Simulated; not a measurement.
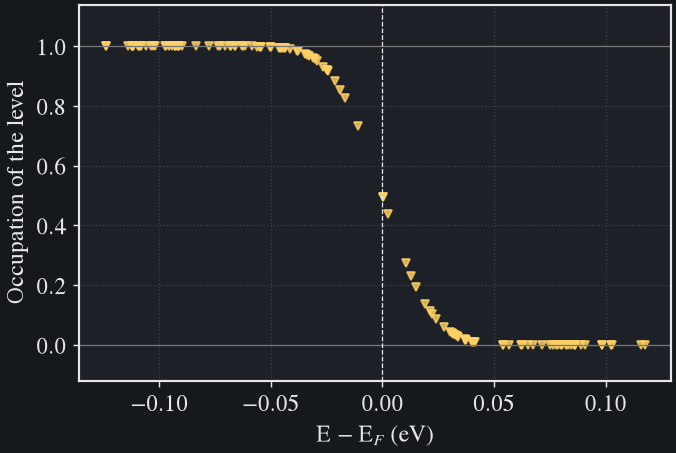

Occupations of the one-electron levels of the k mesh against their energy, from a run on SmMg₂, space group P6/mmm, 3 atoms in the cell, with the program.

### Name the smearing function and its width.

Gaussian smearing with a width of 0.025 eV. The occupations stay between 0 and 1 and die off fast, as an error function; the slope at the Fermi level is 1/(√π × width).

Cost: the run behind this (3 atoms in its input) took 11 s (wall time) on 4 threads of Arm Neoverse N1, with a peak memory of 0.33 GiB. The host was shared, and the program was a development build.
